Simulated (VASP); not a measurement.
# Co: formation energy of interstitial C, part 2 of 4

Aim: the formation energy and local structure of interstitial C in Co.

VASP 6.6.1, plane waves and PAW; the level of theory is named at each step.

Still holding for the runs below: The magnetic state follows from one typed start and may not be the lowest.

So far. Step 2 (Relaxing the host crystal): The run ended after 5 ionic steps, 0.078 eV below its first step, once forces and stress met EDIFFG = -0.02. The relaxed cell has a = 2.453, c = 3.959 Å (conventional setting).

### 3. Relax the host again, on a new basis

Level of this step: PBEsol, spin-polarised from a ferromagnetic start; plane waves and PAW (Co) (VASP).

The volume changed by more than 5 %, so the plane waves of the start no longer fit; a second relaxation removes that error.

Input file INCAR:

```
SYSTEM = Co
PREC = Accurate
ENCUT = 400
EDIFF = 1E-06
NELM = 120
ISMEAR = 1
SIGMA = 0.15
LREAL = .FALSE.
ALGO = Normal
GGA = PS
NBANDS = 19
ISPIN = 2
MAGMOM = 2 2
LASPH = .TRUE.
LMAXMIX = 4
LORBIT = 11
LWAVE = .FALSE.
LCHARG = .FALSE.
KPAR = 8
IBRION = 2
NSW = 30
ISIF = 3
EDIFFG = -0.02
POTIM = 0.4
```

Input file POSCAR:

```
Co
1.0
    2.4532079153      0.0000000000      0.0000000000
   -1.2266039576      2.1245403754      0.0000000000
    0.0000000000      0.0000000000      3.9593265010
Co
2
Direct
    0.0000000000      0.0000000000      0.0000000000
    0.3333333333      0.6666666667      0.5000000000
```

Input file KPOINTS:

```
Automatic mesh
0
Gamma
15 15 8
0 0 0
```

Potentials, in the order of the species: Co (PBE family, release 64).

Started as:

```
$ mpirun -np 8 vasp_std
```

The program printed:

```text
[banner, memory and clock lines left out]
running    8 mpi-ranks, on    1 nodes
 distrk:  each k-point on    1 cores,    8 groups
 distr:  one band on    1 cores,    1 groups

 POSCAR found type information on POSCAR Co
 POSCAR found :  1 types and       2 ions
 [... a notice as in an earlier step ...]

 [... a notice as in an earlier step ...]

 LDA part: xc-table for (Slater+PW92), standard interpolation
 POSCAR, INCAR and KPOINTS ok, starting setup
 FFT: planning ... GRIDC
 FFT: planning ... GRID_SOFT
 FFT: planning ... GRID
 WAVECAR not read
 entering main loop
       N       E                     dE             d eps       ncg     rms          rms(c)
DAV:   1     0.732829739966E+02    0.73283E+02   -0.65678E+03 10844   0.104E+03
DAV:   2    -0.144968166368E+02   -0.87780E+02   -0.79455E+02 10458   0.204E+02
DAV:   3    -0.178587086154E+02   -0.33619E+01   -0.32572E+01 11389   0.501E+01
DAV:   4    -0.179175268499E+02   -0.58818E-01   -0.58768E-01 13151   0.561E+00
DAV:   5    -0.179188142003E+02   -0.12874E-02   -0.12872E-02 11905   0.711E-01    0.167E+01
DAV:   6    -0.158968366391E+02    0.20220E+01   -0.86187E+00 11294   0.616E+01    0.659E+00
DAV:   7    -0.155205948808E+02    0.37624E+00   -0.12476E+00 12011   0.214E+01    0.397E+00
DAV:   8    -0.154937882437E+02    0.26807E-01   -0.15947E-02 14689   0.130E+00    0.183E+00
DAV:   9    -0.154768892039E+02    0.16899E-01   -0.27875E-03 16732   0.994E-01    0.481E-01
DAV:  10    -0.154762003375E+02    0.68887E-03   -0.53828E-04 13578   0.285E-01    0.135E-01
DAV:  11    -0.154761356381E+02    0.64699E-04   -0.49886E-05 14842   0.108E-01    0.288E-02
DAV:  12    -0.154761310260E+02    0.46121E-05   -0.51940E-06 10915   0.206E-02    0.171E-02
DAV:  13    -0.154761300765E+02    0.94949E-06   -0.17817E-06  8526   0.167E-02
   1 F= -.15476130E+02 E0= -.15476647E+02  d E =-.154761E+02  mag=     3.1645
 curvature:   0.00 expect dE= 0.000E+00 dE for cont linesearch  0.000E+00
 trial: gam= 0.00000 g(F)=  0.383E-47 g(S)=  0.184E-04 ort = 0.000E+00 (trialstep = 0.100E+01)
 search vector abs. value=  0.184E-04
 reached required accuracy - stopping structural energy minimisation
```

The job ended after 14 s (8 MPI ranks of AMD EPYC 7R43, shared host; peak memory 1 GiB).

OUTCAR, selected parts (step 3):

```text
  LATTYP: Found a hexagonal cell.
 ALAT       =     2.4532079153
 C/A-ratio  =     1.6139384177

 Found    135 irreducible k-points:

   ENCUT  =  400.0 eV  29.40 Ry    5.42 a.u.   4.00  4.00  6.46*2*pi/ulx,y,z

   NELECT =      18.0000    total number of electrons

 E-fermi :  10.7877

 spin component 1
 k-point     1 :       0.0000    0.0000    0.0000
  band No.  band energies     occupation
    ...
      8       8.8717      1.00000
      9       8.8717      1.00000
     10      10.0762      1.00000
     11      10.0762      1.00000
     12      10.6549      1.00878
     13      17.6197      0.00000
     14      33.1157      0.00000
     15      36.1551      0.00000
     16      36.1551      0.00000
     17      36.3833      0.00000
    ...

 k-point     2 :       0.0667    0.0000    0.0000
  band No.  band energies     occupation
    ...
      7       8.5700      1.00000
      8       8.7770      1.00000
      9       8.8210      1.00000
     10       9.3701      1.00000
     11      10.0984      1.00000
     12      11.5612     -0.00000
     13      17.6434      0.00000
     14      32.0512      0.00000
     15      34.1156      0.00000
     16      34.4651      0.00000
    ...

 k-point     3 :       0.1333    0.0000    0.0000
  band No.  band energies     occupation
    ...
      7       8.5525      1.00000
      8       8.6882      1.00000
      9       8.7706      1.00000
     10       8.9198      1.00000
     11      10.1512      1.00000
     12      12.8426     -0.00000
     13      17.7235      0.00000
     14      29.1782      0.00000
     15      32.4258      0.00000
     16      33.1984      0.00000
    ...

 k-point     4 :       0.2000    0.0000    0.0000
  band No.  band energies     occupation
    ...
      7       8.7342      1.00000
      8       8.8127      1.00000
      9       8.8439      1.00000
     10       9.0760      1.00000
     11      10.2100      1.00000
     12      14.2625      0.00000
     13      17.8807      0.00000
     14      26.0721      0.00000
     15      30.5588      0.00000
     16      32.4504      0.00000
    ...

  Total        0.0131591      0.0131591     -0.0246243      0.0000000      0.0000000      0.0000000
  in kB        1.0216839      1.0216839     -1.9118523      0.0000000      0.0000000      0.0000000
  external PRESSURE =       0.0438385 kB  Pullay stress =       0.0000000 kB

  energy-cutoff  :      400.00
  volume of cell :       20.64
      direct lattice vectors                 reciprocal lattice vectors
     2.453207915  0.000000000  0.000000000     0.407629534  0.235345021  0.000000000
    -1.226603958  2.124540375  0.000000000     0.000000000  0.470690043  0.000000000
     0.000000000  0.000000000  3.959326501     0.000000000  0.000000000  0.252568208

 POSITION                                       TOTAL-FORCE (eV/Angst)
 -----------------------------------------------------------------------------------
      0.00000      0.00000      0.00000        -0.000000      0.000000      0.000000
     -0.00000      1.41636      1.97966         0.000000     -0.000000      0.000000
 -----------------------------------------------------------------------------------
    total drift:                                0.000000     -0.000000     -0.000000

  FREE ENERGIE OF THE ION-ELECTRON SYSTEM (eV)
  ---------------------------------------------------
  free  energy   TOTEN  =       -15.4761300765 eV

  energy  without entropy=      -15.4776816472  energy(sigma->0) =      -15.47664727

 total charge
# of ion       s       p       d       tot
------------------------------------------
    1        0.511   0.570   7.290   8.371
    2        0.511   0.570   7.290   8.371
--------------------------------------------------
tot          1.023   1.141  14.580  16.743

[... 6 parts as in an earlier step ...]

[... 11 further parts left out ...]
```

CONTCAR:

```
Co
   1.00000000000000
     2.4532079153000002    0.0000000000000000    0.0000000000000000
    -1.2266039576000001    2.1245403754000001    0.0000000000000000
     0.0000000000000000    0.0000000000000000    3.9593265010000001
  Co
     2
Direct
     0.0000000000000000    0.0000000000000000    0.0000000000000000
     0.3333333332999970    0.6666666667000030    0.5000000000000000
```

Little changed from the start: no atom moved by 0.005 Å and no cell edge by 0.1 %.

Numbers from this step:

```yaml
electronic_steps: 13
```

The start already met the threshold, so nothing moved.

### 4. The perfect supercell

System of this step: Co. It takes space group P6_3/mmc (No. 194, hexagonal). Conventional cell: a = 2.453 Å, b = 2.453 Å, c = 3.959 Å, α = 90.00°, β = 90.00°, γ = 120.00°. Nearest to Co lie 12 Co at 2.43 to 2.45 Å.

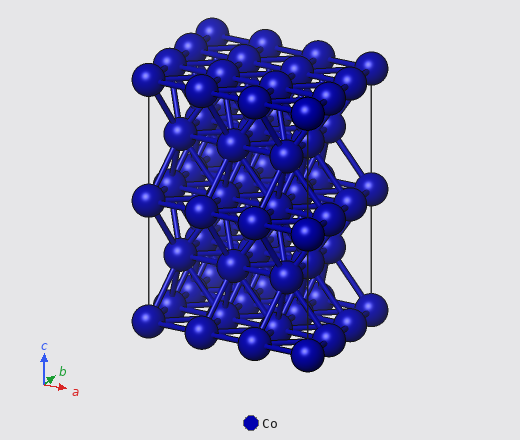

The cell of this step (cobalt blue). Some periodic images of atoms are drawn too.

The same cell, mesh and cutoff without the defect give the energy to subtract and, in a gapped host, the band edges to count from, so that most errors cancel.

Input file INCAR:

```
SYSTEM = Co
PREC = Normal
ENCUT = 400
EDIFF = 1E-05
NELM = 120
ISMEAR = 1
SIGMA = 0.2
LREAL = Auto
ALGO = Fast
GGA = PS
NBANDS = 234
ISPIN = 2
MAGMOM = 2 2 2 2 2 2 2 2 2 2 2 2 2 2 2 2 2 2 2 2 2 2 2 2 2 2 2 2 2 2 2 2 2 2 2 2
LASPH = .TRUE.
LMAXMIX = 4
LORBIT = 11
LWAVE = .FALSE.
LCHARG = .FALSE.
KPAR = 4
NCORE = 2
```

Input file POSCAR:

```
Co
1.0
    7.3596237459      0.0000000000      0.0000000000
   -3.6798118728      6.3736211262      0.0000000000
    0.0000000000      0.0000000000      7.9186530020
Co
36
Direct
    0.0000000000      0.0000000000      0.0000000000
    0.0000000000      0.0000000000      0.5000000000
    0.0000000000      0.3333333333      0.0000000000
    0.0000000000      0.3333333333      0.5000000000
    0.0000000000      0.6666666667      0.0000000000
    0.0000000000      0.6666666667      0.5000000000
    0.3333333333      0.0000000000      0.0000000000
    0.3333333333      0.0000000000      0.5000000000
    0.3333333333      0.3333333333      0.0000000000
    0.3333333333      0.3333333333      0.5000000000
    0.3333333333      0.6666666667      0.0000000000
    0.3333333333      0.6666666667      0.5000000000
    0.6666666667      0.0000000000      0.0000000000
    0.6666666667      0.0000000000      0.5000000000
    0.6666666667      0.3333333333      0.0000000000
    0.6666666667      0.3333333333      0.5000000000
    0.6666666667      0.6666666667      0.0000000000
    0.6666666667      0.6666666667      0.5000000000
    0.1111111111      0.2222222222      0.2500000000
    0.1111111111      0.2222222222      0.7500000000
    0.1111111111      0.5555555556      0.2500000000
    0.1111111111      0.5555555556      0.7500000000
    0.1111111111      0.8888888889      0.2500000000
    0.1111111111      0.8888888889      0.7500000000
    0.4444444444      0.2222222222      0.2500000000
    0.4444444444      0.2222222222      0.7500000000
    0.4444444444      0.5555555556      0.2500000000
    0.4444444444      0.5555555556      0.7500000000
    0.4444444444      0.8888888889      0.2500000000
    0.4444444444      0.8888888889      0.7500000000
    0.7777777778      0.2222222222      0.2500000000
    0.7777777778      0.2222222222      0.7500000000
    0.7777777778      0.5555555556      0.2500000000
    0.7777777778      0.5555555556      0.7500000000
    0.7777777778      0.8888888889      0.2500000000
    0.7777777778      0.8888888889      0.7500000000
```

Input file KPOINTS:

```
Automatic mesh
0
Gamma
5 5 4
0 0 0
```

Started as:

```
$ mpirun -np 8 vasp_std
```

The program printed:

```text
[banner, memory and clock lines left out]
running    8 mpi-ranks, on    1 nodes
 distrk:  each k-point on    2 cores,    4 groups
 distr:  one band on    2 cores,    1 groups

 POSCAR found type information on POSCAR Co
 POSCAR found :  1 types and      36 ions
 [... a notice as in an earlier step ...]

 LDA part: xc-table for (Slater+PW92), standard interpolation
 POSCAR, INCAR and KPOINTS ok, starting setup
 FFT: planning ... GRIDC
 FFT: planning ... GRID_SOFT
 FFT: planning ... GRID
 WAVECAR not read
 entering main loop
       N       E                     dE             d eps       ncg     rms          rms(c)
DAV:   1     0.255570009361E+04    0.25557E+04   -0.10668E+05 14040   0.159E+03
DAV:   2     0.100725353593E+02   -0.25456E+04   -0.23757E+04 14040   0.361E+02
DAV:   3    -0.306144314122E+03   -0.31622E+03   -0.24733E+03 14042   0.161E+02
DAV:   4    -0.322244825307E+03   -0.16101E+02   -0.15694E+02 14904   0.441E+01
DAV:   5    -0.322539442666E+03   -0.29462E+00   -0.29445E+00 20912   0.474E+00    0.708E+01
RMM:   6    -0.284144055873E+03    0.38395E+02   -0.33823E+02 14558   0.722E+01    0.301E+01
RMM:   7    -0.279244703389E+03    0.48994E+01   -0.49617E+01 14440   0.309E+01    0.192E+01
RMM:   8    -0.278826401451E+03    0.41830E+00   -0.22081E+00 15456   0.267E+00    0.713E+00
RMM:   9    -0.278571315376E+03    0.25509E+00   -0.57972E-01 16138   0.133E+00    0.199E+00
RMM:  10    -0.278571108488E+03    0.20689E-03   -0.69728E-02 16586   0.713E-01    0.814E-01
RMM:  11    -0.278573651096E+03   -0.25426E-02   -0.24489E-02 17246   0.344E-01    0.270E-01
RMM:  12    -0.278574425069E+03   -0.77397E-03   -0.52421E-03 18862   0.171E-01    0.245E-01
RMM:  13    -0.278574440160E+03   -0.15091E-04   -0.14453E-03 16400   0.102E-01    0.106E-01
RMM:  14    -0.278574481234E+03   -0.41074E-04   -0.45646E-04 17541   0.571E-02    0.157E-02
RMM:  15    -0.278574493379E+03   -0.12145E-04   -0.17111E-04 13531   0.194E-02    0.142E-02
RMM:  16    -0.278574496264E+03   -0.28851E-05   -0.21762E-05  9250   0.859E-03
   1 F= -.27857450E+03 E0= -.27858438E+03  d E =0.296536E-01  mag=    57.0007
```

The job ended after 5.2 min (8 MPI ranks; peak memory 4.5 GiB).

(Continued in part 3 of 4.)

[Lines on the potential files, build, host, timing and source positions are cut from VASP's logs without a mark.]

[Logs are printed without paths, hosts, clocks, repeated set-up lines and the standing remarks that a program may print on its own settings, such as how far it seeks lower states.]

[Hosts, paths, dates, database ids (printed as entryN), source tags and the programs' standing remarks are cut or masked in the printed files.]

[Runs that stopped without an error message from VASP are left out.]

[In band tables of VASP the shares of atoms and orbitals are scaled to a sum of 1 inside the atoms' spheres.]
